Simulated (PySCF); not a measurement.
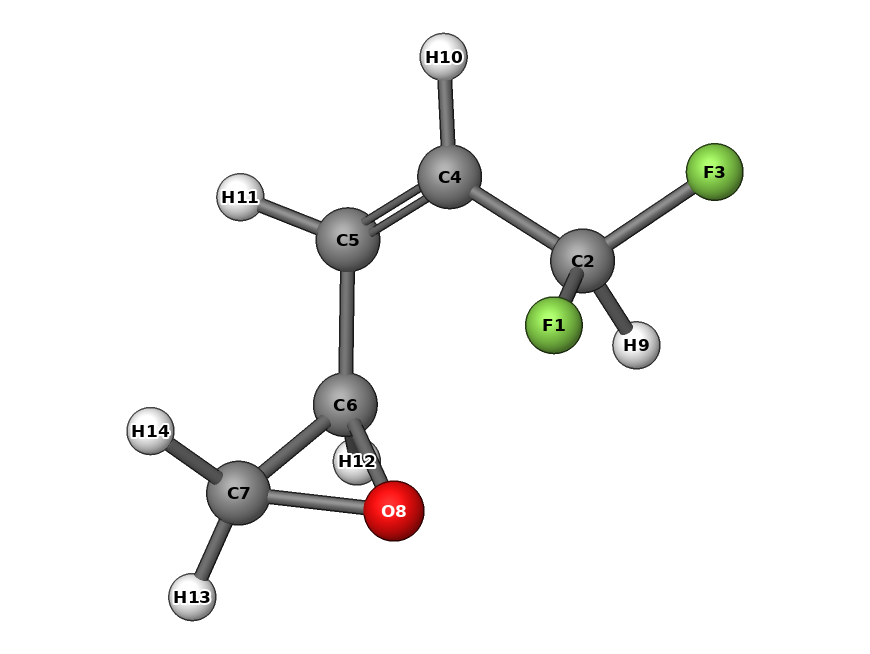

The questions are on isotropic NMR shieldings of the F atoms. Geometry: a frame of a GFN2-xTB molecular-dynamics simulation, not a minimum. Properties computed with GIAO PBE0/pcSseg-1 NMR shielding, non-relativistic, gas phase (PySCF 2.14.0).

List the isotropic NMR shieldings of the F atoms.

```csv
atom,σ (ppm)
F1,284.9
F3,296.8
```

The PBE0/pcSseg-1 NMR shielding run behind this (14 atoms in its input) took 55 s of wall time on one thread of Intel Xeon at 2.5 GHz, with a peak memory of 0.77 GiB. The host was shared, so the time is rough.
